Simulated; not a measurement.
The calculation's input:

```
crystal:
  periodic: [false, false, false]
  atoms:
    - {symbol: B, position_ang: [0.095533, 1.692524, -0.081201]}
    - {symbol: C, position_ang: [0.121016, 0.337040, 0.525801]}
    - {symbol: C, position_ang: [0.143941, -0.789796, 1.032703]}
    - {symbol: Na, position_ang: [0.192083, -2.808154, 1.972373]}
    - {symbol: H, position_ang: [-0.087542, 1.838708, -1.258585]}
    - {symbol: H, position_ang: [0.258022, 2.672283, 0.593292]}
basis:
  gaussian: {orbitals: def2-TZVPP}
hamiltonian: {xc: pbe0, dispersion: d4}
output: {orbitals: {seedname: orbitals}}
```

Command:

```sh
dft run in.yaml --threads 2 --pin off --events-out ev --progress --plain --max-ram 4352MiB
```

Geometry: PBE0-D4/def2-TZVP.

Method: RKS PBE0-D4/def2-TZVPP.

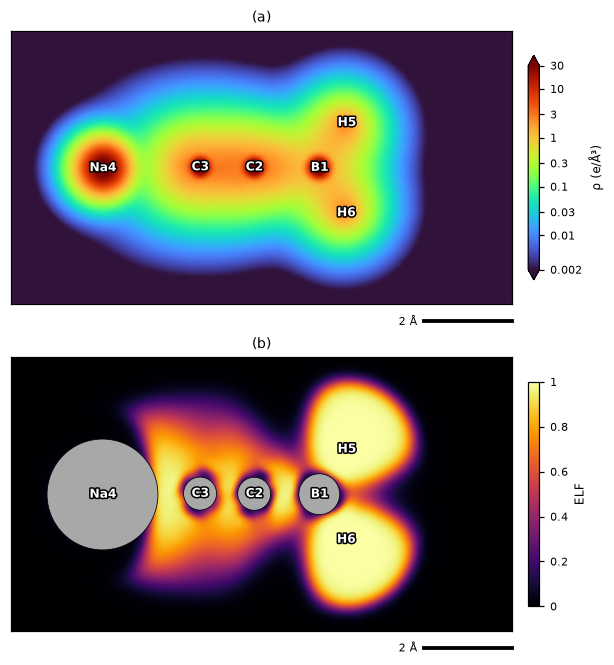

C2H2BNa. (a) total electron density; (b) electron localisation function on the molecular plane. Grey discs cover the atomic cores in the ELF map.

### What does the map show?

- Atoms in the plane: B, C, Na and H.
- C–C (1.24 Å): the density is about 2.9 e/Å³ at the midpoint; the ELF peaks at about 0.90 between the atoms; a short, multiple covalent bond.
- C–B (1.49 Å): ρ is about 1.6 e/Å³ halfway; the ELF peaks at about 0.95 between the atoms: localised, covalent bonding.
- C–Na (2.23 Å): the density is about 0.32 e/Å³ at the midpoint; the ELF peaks at about 0.95 in the valence shell of C, 0.8 Å from its nucleus, and is about 0.45 at the midpoint.
- B–H (1.20 Å): ρ at the midpoint is about 1.3 e/Å³; the ELF climbs to about 1 towards the hydrogen, as it does in any bond to H (a covalent bond by its length).

Run time: the PBE0-D4/def2-TZVPP run behind this (6 atoms in its input) took 1.9 s (wall time) on 2 threads of Arm Neoverse V2. The host was shared with other jobs. The program was a development build.
